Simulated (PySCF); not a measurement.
**[PrH2]+: triplet, from a side-on start**

The task is one start of a wider search on [PrH2]+: the triplet, from a side-on start. It is relaxed, tested by its Hessian and followed downhill if it is a saddle.

Program: PySCF 2.14.0. Level of theory: PBE0, basis Pr def2-TZVP with ECP28, H def2-TZVP, scalar-relativistic core potentials, no spin–orbit coupling, density fitting. These are calculated values, not measurements.

### Step 1. The system as given

3 atoms, charge 1, spin multiplicity 3.

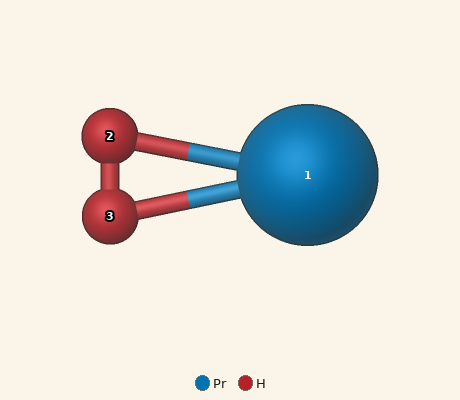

Start geometry, drawn with praseodymium blue, hydrogen red; atoms are numbered from 1 in the order of the file.

```xyz
3
charge 1 multiplicity 3
Pr    0.0000    0.0000   -0.0293
H     0.4200    0.0000    2.0503
H    -0.4200    0.0000    2.0503
```

### Step 2. Relaxing the triplet from the side-on start

The steps below are one call of a driver around PySCF. For each, scf.py gives the equivalent set-up of the SCF; relaxations use the driver's own optimiser. Before each start the driver seeks the lowest SCF state from one or more starting densities and follows internal instabilities, so scf.py alone need not reach the same state.

The program finds C2v symmetry in the start, which this walk keeps.

Input file scf.py:

```python
from pyscf import gto, scf, dft
mol = gto.M(atom='''
Pr     0.000000     0.000000    -0.029329
H      0.420000    -0.000000     2.050283
H     -0.420000     0.000000     2.050283''',
    basis={'Pr': 'def2-TZVP', 'H': 'def2-TZVP'},
    ecp={'Pr': 'def2-TZVP'},
    charge=1, spin=2)
mf = dft.UKS(mol, xc='PBE0')
mf.grids.atom_grid = (50, 194)
aux = {'Pr': 'def2-universal-JKFIT', 'H': 'def2-universal-JKFIT'}
mf = mf.density_fit(auxbasis=aux)
mf.kernel()
```

Steps of the walk:

```
step  energy (Eh)  change (kJ/mol)  largest symmetric gradient (Eh/bohr)
   0  -517.791010             0.00                               0.01702
   1  -517.791692            -1.79                               0.01360
   2  -517.792860            -4.85                               0.00582
   3  -517.793221            -5.80                               0.00605
   4  -517.793384            -6.23                               0.00092
   5  -517.793393            -6.25                               0.00041
   6  -517.793394            -6.26                               0.00004
```

The walk ran for 19 s (4 threads, shared host).

Positions (Å) and forces (eV/Å) along the way:

```
step 0
Pr   0.000   0.000  -0.029   0.014   0.006  -0.875
H    0.420   0.000   2.050   0.324  -0.037   0.414
H   -0.420   0.000   2.050  -0.338   0.031   0.461
step 1
Pr   0.000   0.000  -0.043   0.012   0.005  -0.699
H    0.426   0.000   2.057   0.088  -0.032   0.328
H   -0.426   0.000   2.057  -0.100   0.027   0.371
step 3
Pr   0.000   0.000  -0.117   0.006   0.005  -0.097
H    0.427   0.000   2.094  -0.314  -0.014   0.028
H   -0.427   0.000   2.094   0.308   0.009   0.069
step 6
Pr   0.000   0.000  -0.141   0.001   0.003   0.000
H    0.414   0.000   2.106  -0.002  -0.008  -0.003
H   -0.414   0.000   2.106   0.002   0.005   0.003
```

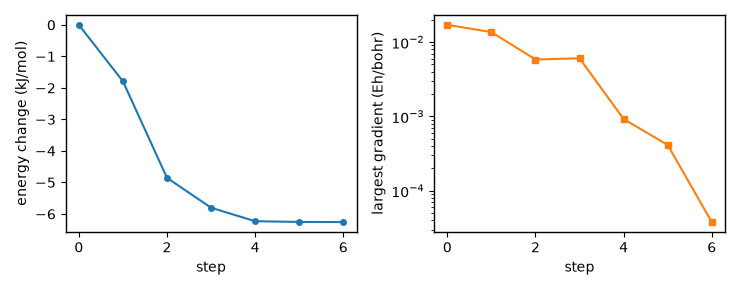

Energy and largest gradient along the walk.

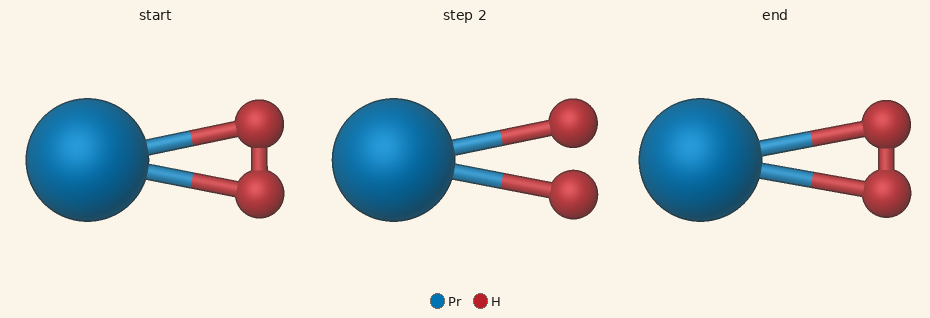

Start and end of the relaxation, with a step between.

End point (C2v, 6 steps, 6.3 kJ/mol gained): H–H 0.827 Å, Pr–H 2.284 Å (×2); H–H–Pr 79.6° (×2), H–Pr–H 20.9°.

### Step 3. Frequencies

The point is checked on the finer grid, and tightened if its gradient asks for it. The Hessian and the dipole derivatives come from central differences of analytic gradients, with steps of 0.01 bohr.

Edit scf.py of step 2 so:

```diff
@@ -3,3 +3,3 @@
-Pr     0.000000     0.000000    -0.029329
-H      0.420000    -0.000000     2.050283
-H     -0.420000     0.000000     2.050283''',
+Pr     0.000000     0.000000    -0.031684
+H      0.413727    -0.000000     2.214957
+H     -0.413727     0.000000     2.214957''',
@@ -10 +10 @@
-mf.grids.atom_grid = (50, 194)
+mf.grids.atom_grid = (75, 302)
```

This SCF starts from the last density.

Log of the central SCF (cycles and frontier levels):

```text
init E= -517.793266637123
[... the frontier-level lines of each cycle are left out ...]
cycle= 1 E= -517.793266638297  delta_E= -1.17e-09  |g|= 1.26e-05  |ddm|= 4.74e-05
cycle= 2 E= -517.79326663947  delta_E= -1.17e-09  |g|= 1.26e-05  |ddm|= 4.78e-05
cycle= 3 E= -517.793266640157  delta_E= -6.87e-10  |g|= 1.26e-05  |ddm|= 2.82e-05
cycle= 4 E= -517.793266626135  delta_E= 1.4e-08  |g|= 1.26e-05  |ddm|= 0.000584
cycle= 5 E= -517.793266622261  delta_E= 3.87e-09  |g|= 1.26e-05  |ddm|= 0.000173
cycle= 6 E= -517.793266620656  delta_E= 1.6e-09  |g|= 1.26e-05  |ddm|= 7.39e-05
cycle= 7 E= -517.793266615964  delta_E= 4.69e-09  |g|= 1.25e-05  |ddm|= 0.00033
cycle= 8 E= -517.793266615658  delta_E= 3.06e-10  |g|= 1.25e-05  |ddm|= 6.77e-05
cycle= 9 E= -517.793266615823  delta_E= -1.65e-10  |g|= 1.25e-05  |ddm|= 6.1e-06
cycle= 10 E= -517.793266615817  delta_E= 6.14e-12  |g|= 1.25e-05  |ddm|= 1.02e-06
cycle= 11 E= -517.793266615814  delta_E= 3.52e-12  |g|= 1.25e-05  |ddm|= 3.63e-07
cycle= 12 E= -517.793266615802  delta_E= 1.16e-11  |g|= 1.25e-05  |ddm|= 3.48e-07
cycle= 13 E= -517.793266615685  delta_E= 1.17e-10  |g|= 1.25e-05  |ddm|= 6.58e-06
cycle= 14 E= -517.793266615161  delta_E= 5.24e-10  |g|= 1.25e-05  |ddm|= 1.92e-05
cycle= 15 E= -517.793266614883  delta_E= 2.78e-10  |g|= 1.25e-05  |ddm|= 9.36e-06
cycle= 16 E= -517.793266616518  delta_E= -1.63e-09  |g|= 1.25e-05  |ddm|= 6.19e-05
cycle= 17 E= -517.793266617688  delta_E= -1.17e-09  |g|= 1.25e-05  |ddm|= 6.09e-05
cycle= 18 E= -517.793266615755  delta_E= 1.93e-09  |g|= 1.25e-05  |ddm|= 0.000125
cycle= 19 E= -517.79326661569  delta_E= 6.47e-11  |g|= 1.25e-05  |ddm|= 2.09e-06
cycle= 20 E= -517.793266615651  delta_E= 3.9e-11  |g|= 1.25e-05  |ddm|= 2.65e-06
cycle= 21 E= -517.793266615731  delta_E= -8.03e-11  |g|= 1.25e-05  |ddm|= 3.64e-06
cycle= 22 E= -517.793266615523  delta_E= 2.08e-10  |g|= 1.25e-05  |ddm|= 7.66e-06
cycle= 23 E= -517.793266615122  delta_E= 4.01e-10  |g|= 1.25e-05  |ddm|= 1.61e-05
cycle= 24 E= -517.793266614945  delta_E= 1.78e-10  |g|= 1.25e-05  |ddm|= 6.12e-06
cycle= 25 E= -517.793266615083  delta_E= -1.39e-10  |g|= 1.25e-05  |ddm|= 4.77e-06
cycle= 26 E= -517.793266617183  delta_E= -2.1e-09  |g|= 1.25e-05  |ddm|= 8.62e-05
cycle= 27 E= -517.793266615437  delta_E= 1.75e-09  |g|= 1.25e-05  |ddm|= 5.95e-05
cycle= 28 E= -517.793266607248  delta_E= 8.19e-09  |g|= 1.25e-05  |ddm|= 0.000325
cycle= 29 E= -517.793266602945  delta_E= 4.3e-09  |g|= 1.25e-05  |ddm|= 0.00015
cycle= 30 E= -517.793266600021  delta_E= 2.92e-09  |g|= 1.25e-05  |ddm|= 9.51e-05
cycle= 31 E= -517.793266591738  delta_E= 8.28e-09  |g|= 1.25e-05  |ddm|= 0.000299
cycle= 32 E= -517.793266584003  delta_E= 7.73e-09  |g|= 1.24e-05  |ddm|= 0.000287
cycle= 33 E= -517.793266572211  delta_E= 1.18e-08  |g|= 1.24e-05  |ddm|= 0.000403
cycle= 34 E= -517.793266551185  delta_E= 2.1e-08  |g|= 1.23e-05  |ddm|= 0.000713
cycle= 35 E= -517.793266491541  delta_E= 5.96e-08  |g|= 1.2e-05  |ddm|= 0.00216
cycle= 36 E= -517.793266480539  delta_E= 1.1e-08  |g|= 1.2e-05  |ddm|= 0.00041
cycle= 37 E= -517.793266464881  delta_E= 1.57e-08  |g|= 1.19e-05  |ddm|= 0.000592
cycle= 38 E= -517.793266449383  delta_E= 1.55e-08  |g|= 1.18e-05  |ddm|= 0.000601
cycle= 39 E= -517.793266424168  delta_E= 2.52e-08  |g|= 1.16e-05  |ddm|= 0.00117
cycle= 40 E= -517.793266412563  delta_E= 1.16e-08  |g|= 1.14e-05  |ddm|= 0.000541
cycle= 41 E= -517.793266408576  delta_E= 3.99e-09  |g|= 1.14e-05  |ddm|= 0.00023
cycle= 42 E= -517.793266398606  delta_E= 9.97e-09  |g|= 1.12e-05  |ddm|= 0.000532
cycle= 43 E= -517.793266387479  delta_E= 1.11e-08  |g|= 1.11e-05  |ddm|= 0.000619
cycle= 44 E= -517.793266382612  delta_E= 4.87e-09  |g|= 1.1e-05  |ddm|= 0.000325
cycle= 45 E= -517.79326637537  delta_E= 7.24e-09  |g|= 1.07e-05  |ddm|= 0.00065
cycle= 46 E= -517.793266366176  delta_E= 9.19e-09  |g|= 1.02e-05  |ddm|= 0.00101
cycle= 47 E= -517.793266358125  delta_E= 8.05e-09  |g|= 9.54e-06  |ddm|= 0.00157
cycle= 48 E= -517.793266350973  delta_E= 7.15e-09  |g|= 8.74e-06  |ddm|= 0.0015
cycle= 49 E= -517.793266346635  delta_E= 4.34e-09  |g|= 8.22e-06  |ddm|= 0.00131
cycle= 50 E= -517.793266348386  delta_E= -1.75e-09  |g|= 7.41e-06  |ddm|= 0.001
cycle= 51 E= -517.79326634756  delta_E= 8.26e-10  |g|= 6.83e-06  |ddm|= 0.000865
cycle= 52 E= -517.793266344451  delta_E= 3.11e-09  |g|= 6.4e-06  |ddm|= 0.000554
cycle= 53 E= -517.793266339117  delta_E= 5.33e-09  |g|= 6.01e-06  |ddm|= 0.00057
cycle= 54 E= -517.793266330526  delta_E= 8.59e-09  |g|= 5.71e-06  |ddm|= 0.000716
cycle= 55 E= -517.793266323309  delta_E= 7.22e-09  |g|= 5.44e-06  |ddm|= 0.000569
cycle= 56 E= -517.793266321036  delta_E= 2.27e-09  |g|= 5.35e-06  |ddm|= 0.000196
cycle= 57 E= -517.793266320208  delta_E= 8.28e-10  |g|= 5.31e-06  |ddm|= 8.54e-05
cycle= 58 E= -517.793266320429  delta_E= -2.21e-10  |g|= 5.25e-06  |ddm|= 0.000113
cycle= 59 E= -517.793266321083  delta_E= -6.54e-10  |g|= 5.21e-06  |ddm|= 9.52e-05
cycle= 60 E= -517.793266321378  delta_E= -2.95e-10  |g|= 5.19e-06  |ddm|= 5.15e-05
SCF not converged.
init E= -517.793266637123
cycle= 1 E= -517.793266637647  delta_E= -5.24e-10  |g|= 1.22e-05  |ddm|= 1.77e-05
cycle= 2 E= -517.793266638173  delta_E= -5.26e-10  |g|= 1.21e-05  |ddm|= 1.76e-05
cycle= 3 E= -517.793266639335  delta_E= -1.16e-09  |g|= 1.2e-05  |ddm|= 3.83e-05
cycle= 4 E= -517.793266640015  delta_E= -6.8e-10  |g|= 1.2e-05  |ddm|= 2.25e-05
cycle= 5 E= -517.793266640513  delta_E= -4.98e-10  |g|= 1.21e-05  |ddm|= 1.67e-05
cycle= 6 E= -517.793266640323  delta_E= 1.9e-10  |g|= 1.25e-05  |ddm|= 7.01e-06
cycle= 7 E= -517.793266640667  delta_E= -3.44e-10  |g|= 1.22e-05  |ddm|= 1.15e-05
cycle= 8 E= -517.793266640799  delta_E= -1.32e-10  |g|= 1.23e-05  |ddm|= 5.09e-06
cycle= 9 E= -517.793266640902  delta_E= -1.03e-10  |g|= 1.24e-05  |ddm|= 4.1e-06
cycle= 10 E= -517.793266641  delta_E= -9.82e-11  |g|= 1.24e-05  |ddm|= 3.6e-06
cycle= 11 E= -517.793266640808  delta_E= 1.92e-10  |g|= 1.26e-05  |ddm|= 6.29e-06
cycle= 12 E= -517.79326664093  delta_E= -1.22e-10  |g|= 1.24e-05  |ddm|= 4.13e-06
cycle= 13 E= -517.79326664115  delta_E= -2.2e-10  |g|= 1.23e-05  |ddm|= 7.27e-06
cycle= 14 E= -517.793266641319  delta_E= -1.69e-10  |g|= 1.23e-05  |ddm|= 5.55e-06
cycle= 15 E= -517.793266641596  delta_E= -2.77e-10  |g|= 1.23e-05  |ddm|= 8.97e-06
cycle= 16 E= -517.793266641645  delta_E= -4.9e-11  |g|= 1.24e-05  |ddm|= 1.73e-06
cycle= 17 E= -517.793266642026  delta_E= -3.81e-10  |g|= 1.22e-05  |ddm|= 1.23e-05
cycle= 18 E= -517.793266642161  delta_E= -1.35e-10  |g|= 1.23e-05  |ddm|= 4.46e-06
cycle= 19 E= -517.793266642453  delta_E= -2.92e-10  |g|= 1.23e-05  |ddm|= 9.53e-06
cycle= 20 E= -517.793266642857  delta_E= -4.04e-10  |g|= 1.22e-05  |ddm|= 1.35e-05
cycle= 21 E= -517.793266643206  delta_E= -3.49e-10  |g|= 1.22e-05  |ddm|= 1.27e-05
cycle= 22 E= -517.793266643572  delta_E= -3.66e-10  |g|= 1.22e-05  |ddm|= 1.29e-05
cycle= 23 E= -517.793266643968  delta_E= -3.97e-10  |g|= 1.22e-05  |ddm|= 1.34e-05
cycle= 24 E= -517.793266642812  delta_E= 1.16e-09  |g|= 1.38e-05  |ddm|= 3.69e-05
cycle= 25 E= -517.793266643517  delta_E= -7.05e-10  |g|= 1.22e-05  |ddm|= 2.27e-05
cycle= 26 E= -517.793266644177  delta_E= -6.6e-10  |g|= 1.21e-05  |ddm|= 2.14e-05
cycle= 27 E= -517.793266644514  delta_E= -3.37e-10  |g|= 1.22e-05  |ddm|= 1.1e-05
cycle= 28 E= -517.793266644849  delta_E= -3.35e-10  |g|= 1.22e-05  |ddm|= 1.09e-05
cycle= 29 E= -517.793266644825  delta_E= 2.43e-11  |g|= 1.25e-05  |ddm|= 2.25e-06
cycle= 30 E= -517.793266644859  delta_E= -3.4e-11  |g|= 1.25e-05  |ddm|= 1.9e-06
cycle= 31 E= -517.793266645014  delta_E= -1.55e-10  |g|= 1.24e-05  |ddm|= 5.36e-06
cycle= 32 E= -517.793266645159  delta_E= -1.45e-10  |g|= 1.24e-05  |ddm|= 5.02e-06
cycle= 33 E= -517.793266645241  delta_E= -8.28e-11  |g|= 1.24e-05  |ddm|= 3.35e-06
cycle= 34 E= -517.793266645145  delta_E= 9.65e-11  |g|= 1.26e-05  |ddm|= 3.83e-06
cycle= 35 E= -517.793266645178  delta_E= -3.26e-11  |g|= 1.25e-05  |ddm|= 2.57e-06
cycle= 36 E= -517.793266645468  delta_E= -2.91e-10  |g|= 1.23e-05  |ddm|= 1.01e-05
cycle= 37 E= -517.793266645693  delta_E= -2.25e-10  |g|= 1.23e-05  |ddm|= 7.77e-06
cycle= 38 E= -517.79326664605  delta_E= -3.57e-10  |g|= 1.22e-05  |ddm|= 1.17e-05
cycle= 39 E= -517.793266646766  delta_E= -7.16e-10  |g|= 1.2e-05  |ddm|= 2.36e-05
cycle= 40 E= -517.793266647174  delta_E= -4.08e-10  |g|= 1.22e-05  |ddm|= 1.31e-05
cycle= 41 E= -517.793266647462  delta_E= -2.88e-10  |g|= 1.22e-05  |ddm|= 9.4e-06
cycle= 42 E= -517.793266647514  delta_E= -5.23e-11  |g|= 1.24e-05  |ddm|= 3.62e-06
cycle= 43 E= -517.793266647048  delta_E= 4.66e-10  |g|= 1.29e-05  |ddm|= 1.53e-05
cycle= 44 E= -517.793266645997  delta_E= 1.05e-09  |g|= 1.39e-05  |ddm|= 3.35e-05
cycle= 45 E= -517.793266645798  delta_E= 2e-10  |g|= 1.29e-05  |ddm|= 7.38e-06
cycle= 46 E= -517.793266645776  delta_E= 2.21e-11  |g|= 1.26e-05  |ddm|= 2.14e-06
cycle= 47 E= -517.793266646603  delta_E= -8.28e-10  |g|= 1.21e-05  |ddm|= 2.66e-05
cycle= 48 E= -517.793266647198  delta_E= -5.95e-10  |g|= 1.21e-05  |ddm|= 1.92e-05
cycle= 49 E= -517.793266647603  delta_E= -4.05e-10  |g|= 1.22e-05  |ddm|= 1.32e-05
cycle= 50 E= -517.793266648118  delta_E= -5.15e-10  |g|= 1.22e-05  |ddm|= 1.67e-05
cycle= 51 E= -517.793266648385  delta_E= -2.67e-10  |g|= 1.23e-05  |ddm|= 8.66e-06
cycle= 52 E= -517.793266648785  delta_E= -4e-10  |g|= 1.22e-05  |ddm|= 1.39e-05
cycle= 53 E= -517.793266648936  delta_E= -1.5e-10  |g|= 1.23e-05  |ddm|= 7.32e-06
cycle= 54 E= -517.793266648899  delta_E= 3.71e-11  |g|= 1.25e-05  |ddm|= 5.12e-06
cycle= 55 E= -517.793266648159  delta_E= 7.4e-10  |g|= 1.33e-05  |ddm|= 2.36e-05
cycle= 56 E= -517.793266648074  delta_E= 8.46e-11  |g|= 1.27e-05  |ddm|= 3.86e-06
cycle= 57 E= -517.793266648525  delta_E= -4.5e-10  |g|= 1.23e-05  |ddm|= 1.46e-05
cycle= 58 E= -517.793266648686  delta_E= -1.61e-10  |g|= 1.24e-05  |ddm|= 5.3e-06
cycle= 59 E= -517.793266648617  delta_E= 6.89e-11  |g|= 1.26e-05  |ddm|= 3.13e-06
cycle= 60 E= -517.79326664893  delta_E= -3.13e-10  |g|= 1.24e-05  |ddm|= 1.03e-05
cycle= 61 E= -517.793266648763  delta_E= 1.67e-10  |g|= 1.27e-05  |ddm|= 5.9e-06
cycle= 62 E= -517.793266649727  delta_E= -9.64e-10  |g|= 1.2e-05  |ddm|= 3.13e-05
cycle= 63 E= -517.793266650398  delta_E= -6.71e-10  |g|= 1.21e-05  |ddm|= 2.2e-05
cycle= 64 E= -517.793266650856  delta_E= -4.58e-10  |g|= 1.21e-05  |ddm|= 1.58e-05
cycle= 65 E= -517.793266651244  delta_E= -3.88e-10  |g|= 1.22e-05  |ddm|= 1.39e-05
cycle= 66 E= -517.793266651576  delta_E= -3.32e-10  |g|= 1.22e-05  |ddm|= 1.17e-05
cycle= 67 E= -517.7932666464  delta_E= 5.18e-09  |g|= 2.2e-05  |ddm|= 0.000161
cycle= 68 E= -517.79326664406  delta_E= 2.34e-09  |g|= 1.79e-05  |ddm|= 7.78e-05
cycle= 69 E= -517.793266646884  delta_E= -2.82e-09  |g|= 1.26e-05  |ddm|= 8.88e-05
cycle= 70 E= -517.793266648858  delta_E= -1.97e-09  |g|= 1.25e-05  |ddm|= 6.38e-05
cycle= 71 E= -517.793266649402  delta_E= -5.44e-10  |g|= 1.2e-05  |ddm|= 1.77e-05
cycle= 72 E= -517.793266647134  delta_E= 2.27e-09  |g|= 1.55e-05  |ddm|= 7.21e-05
cycle= 73 E= -517.793266641714  delta_E= 5.42e-09  |g|= 2.36e-05  |ddm|= 0.000168
cycle= 74 E= -517.793266637709  delta_E= 4e-09  |g|= 2.2e-05  |ddm|= 0.000129
cycle= 75 E= -517.793266636222  delta_E= 1.49e-09  |g|= 1.64e-05  |ddm|= 5.4e-05
cycle= 76 E= -517.793266634975  delta_E= 1.25e-09  |g|= 1.49e-05  |ddm|= 4.23e-05
cycle= 77 E= -517.793266633478  delta_E= 1.5e-09  |g|= 1.5e-05  |ddm|= 5.03e-05
cycle= 78 E= -517.793266632807  delta_E= 6.72e-10  |g|= 1.36e-05  |ddm|= 2.5e-05
cycle= 79 E= -517.793266631083  delta_E= 1.72e-09  |g|= 1.51e-05  |ddm|= 5.81e-05
cycle= 80 E= -517.79326662948  delta_E= 1.6e-09  |g|= 1.52e-05  |ddm|= 5.42e-05
SCF not converged.
macro= 0  E= -517.793266241646  delta_E= 3.87834e-07  |g|= 1.51813e-05  1 KF 36 JK
macro= 1  E= -517.793266246327  delta_E= -4.6806e-09  |g|= 1.28733e-05  2 KF 15 JK
macro= 2  E= -517.793266249475  delta_E= -3.14822e-09  |g|= 2.36455e-05  2 KF 16 JK
macro= 3  E= -517.793266293608  delta_E= -4.41328e-08  |g|= 3.78339e-05  1 KF 5 JK
macro= 4  E= -517.793266236813  delta_E= 5.67946e-08  |g|= 2.03402e-05  3 KF 28 JK
macro= 5  E= -517.793266236814  delta_E= -1.13687e-12  |g|= 2.92328e-06  1 KF 2 JK
macro X = 6  E=-517.793266236814  |g|= 2.92328e-06  total 11 KF 109 JK
converged SCF energy = -517.793266236814  <S^2> = 2.9876744  2S+1 = 3.5987078
```

The whole step took 79 s.

Geometry: C2v; H–H 0.827 Å, Pr–H 2.284 Å (×2); H–H–Pr 79.6° (×2), H–Pr–H 20.9°.

Modes, for the most abundant isotopes:

```csv
ω (cm⁻¹),IR (km/mol),μ (u)
734,116,1.02
1149,74.0,1.01
3057,1484,1.01
```

All wavenumbers are real: a minimum.

The SCF density has lower symmetry than the nuclear frame, so the modes carry no labels.

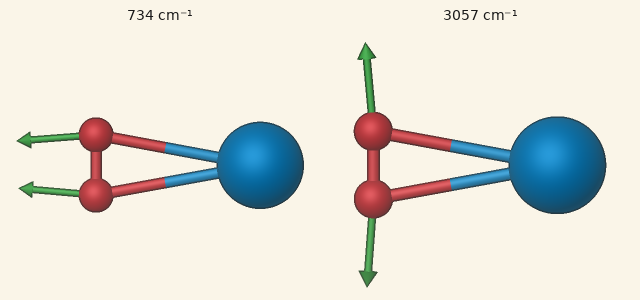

How the atoms move in 2 of the modes.

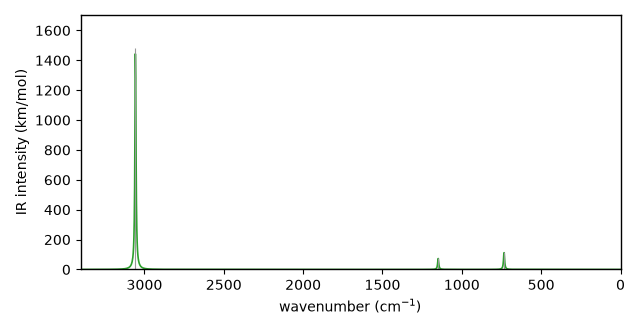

The harmonic infrared spectrum (widths in cm⁻¹). Lines are broadened to a width of 8 cm⁻¹ (Lorentzian).

Constants and moments:

```
Dipole moment about the centre of mass                          : 2.12 D
Highest occupied level                                          : -7.98 eV
Lowest empty level                                              : -6.27 eV
Rotational constants                                            : 48.86, 1.681, 1.625 cm⁻¹
Zero-point energy                                               : 29.5 kJ/mol
Principal polarisabilities                                      : 13.9, 21.9, 71.8 bohr³
Principal traceless quadrupole moments about the centre of mass : -3.47, -0.73, 4.20 D Å
Entropy at 298.15 K and 1 bar (electronic part: spin only)      : 238.9 J/(mol K)
Heat capacity Cp at 298.15 K                                    : 37.5 J/(mol K)
Enthalpy at 298.15 K above 0 K                                  : 10.23 kJ/mol
Rotational symmetry number                                      : 2
Spin squared ⟨S²⟩                                               : 2.988
```

Charges (e) and bond orders:

| atom | Mulliken | Löwdin | polar tensor | spin (Mulliken) | Mayer order to Pr1 |
| --- | --- | --- | --- | --- | --- |
| Pr1 | 1.01 | 0.92 | 1.06 | 2.20 | – |
| H2 | 0.00 | 0.04 | 0.05 | -0.10 | 0.37 |
| H3 | 0.00 | 0.04 | -0.12 | -0.10 | 0.38 |

Mulliken populations on Pr1 (outside its core potential): s 4.06, p 12.06, d 10.88, f 3.00.

### Step 4. Outcome

| quantity | value |
| --- | --- |
| minimum | broken-symmetry (Ms = 1), C2v |
| geometry | H–H 0.827 Å, Pr–H 2.284 Å (×2); H–H–Pr 79.6° (×2), H–Pr–H 20.9° |
| wavenumbers (cm⁻¹) | 734, 1149, 3057 |
| dipole moment (centre of mass) | 2.12 D |
| highest occupied, lowest empty level (either spin) | -7.98, -6.27 eV |
| polar-tensor charge of Pr1 | +1.06 e |
| zero-point energy | 29.5 kJ/mol |
| entropy at 298.15 K | 238.9 J/(mol K) |
| ⟨S²⟩ | 2.988 |

What this shows: The side-on start keeps its C2v symmetry and ends in a minimum. The determinant is spin-contaminated (⟨S²⟩ = 2.99 against 2.00), so it is no pure spin state. The strongest infrared band lies at 3057 cm⁻¹. Other starts or spin states, not run here, may lie lower. The determinant is spin-contaminated (⟨S²⟩ = 2.99, pure value 2.00). The SCF density has lower symmetry than the nuclear frame. One determinant may miss the lowest occupation of an open d or f shell. With an element this heavy the missing spin–orbit coupling can shift these numbers.

The search up to here took 2.3 min.
